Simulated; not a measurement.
C2H8O2Si (SMILES OCCO[SiH3])

The calculation's input:

```
crystal:
  periodic: [false, false, false]
  atoms:
    - { symbol: O, position_ang: [-1.0755, -2.0864, 0.6729] }
    - { symbol: C, position_ang: [0.1863, -1.8093, 0.1575] }
    - { symbol: C, position_ang: [0.5091, -0.3259, 0.2891] }
    - { symbol: O, position_ang: [-0.3271, 0.4368, -0.4681] }
    - { symbol: Si, position_ang: [-0.2269, 2.0744, -0.5269] }
    - { symbol: H, position_ang: [-1.687, -1.3482, 0.2375] }
    - { symbol: H, position_ang: [0.2284, -2.1079, -0.8892] }
    - { symbol: H, position_ang: [0.9297, -2.4142, 0.7118] }
    - { symbol: H, position_ang: [0.4734, -0.0204, 1.401] }
    - { symbol: H, position_ang: [1.5642, -0.156, -0.0385] }
    - { symbol: H, position_ang: [-1.3109, 2.6664, -1.3277] }
    - { symbol: H, position_ang: [1.1201, 2.4168, -1.0607] }
    - { symbol: H, position_ang: [-0.3633, 2.6392, 0.8561] }
basis:
  gaussian: { orbitals: def2-SVP }
hamiltonian:
  xc: r2scan
  dispersion: d4
relax:
  f_tol: 0.015
  max_steps: 40
output:
  orbitals: {}
```

Run with:

```sh
dft run input.yaml --threads 2 --pin off --max-ram 3072MiB --backend cpu --events-out ev --progress --plain --runs-dir out
```

The fields are those of the relaxed geometry.

Computed with RKS r2SCAN-D4/def2-SVP.

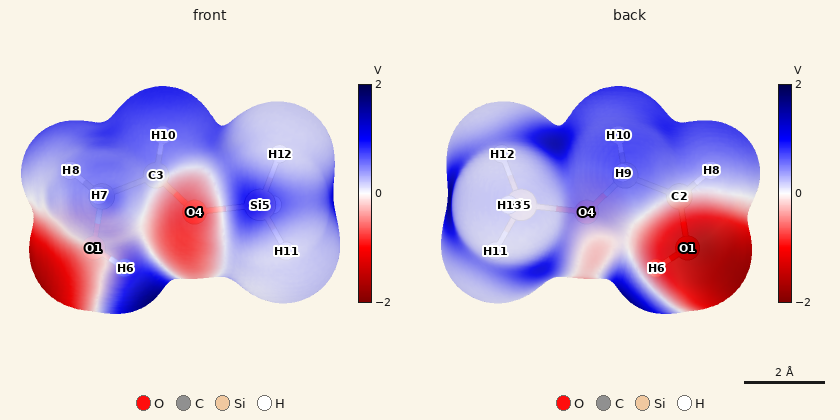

Figure 1. The electrostatic potential painted on the density surface at 0.002 e/bohr³, seen from the front and from behind; the colour scale runs from red (negative) to blue (positive).

**Describe the electrostatic potential map.**

The most negative region (about −1.7 V) lies over O1, the most positive (about +1.7 V) over Si5 and H6. O1 is a likely acceptor of a hydrogen bond.

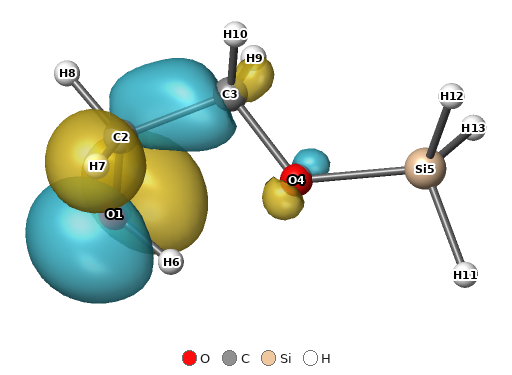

Figure 2. The HOMO at ±0.15 Å⁻³ᐟ² (yellow and cyan are the two phases), seen at a tilt.

**Where does this orbital lie, and at what energy?**

By Hirshfeld shares it lies mainly on O1 (about 65 %), C2 (about 10 %), H7 (about 5 %) and C3 (about 5 %). Its energy is −6.26 eV.

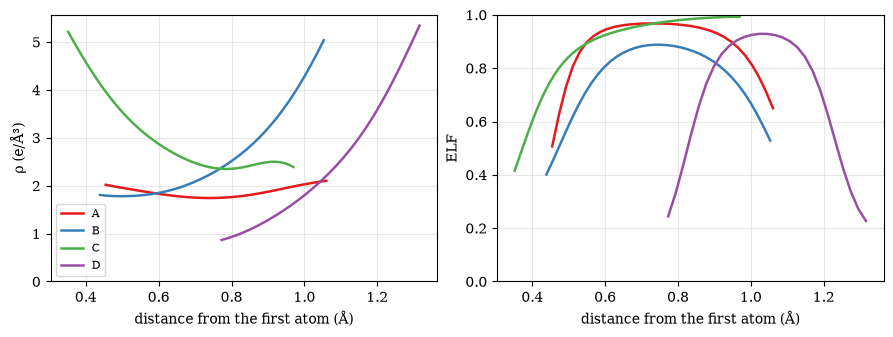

Figure 3. Electron density and electron localisation function along straight lines between neighbouring atoms. The curves leave out the atomic cores.

**Which curve belongs to which contact (C–C, C–O, O–H and Si–O)? The first atom named is at distance zero.**

Curve A: C–C (1.51 Å): ρ is about 1.7 e/Å³ halfway; the ELF peaks at about 0.95 between the atoms, as expected for localised, covalent bonding. Curve B: C–O (1.40 Å): ρ at the midpoint is about 2.1 e/Å³, with its minimum of 1.8 e/Å³ about 0.5 Å from C; the ELF peaks at about 0.90 between the atoms: a polar covalent bond. Curve C: O–H (0.97 Å): the density is about 3.7 e/Å³ at the midpoint; the ELF climbs to about 1 towards the hydrogen, as it does in any bond to H: an ordinary covalent bond to hydrogen. Curve D: Si–O (1.67 Å): ρ is about 1 e/Å³ halfway; the ELF peaks at about 0.95 between the atoms; a shared but strongly polarised pair.

Time and hardware: the r2SCAN-D4/def2-SVP relaxation behind this (13 atoms in its input) took 40 s of wall time on 2 threads of Arm Neoverse V1, with a peak memory of 0.17 GiB. The host was shared, and the program was a development build.
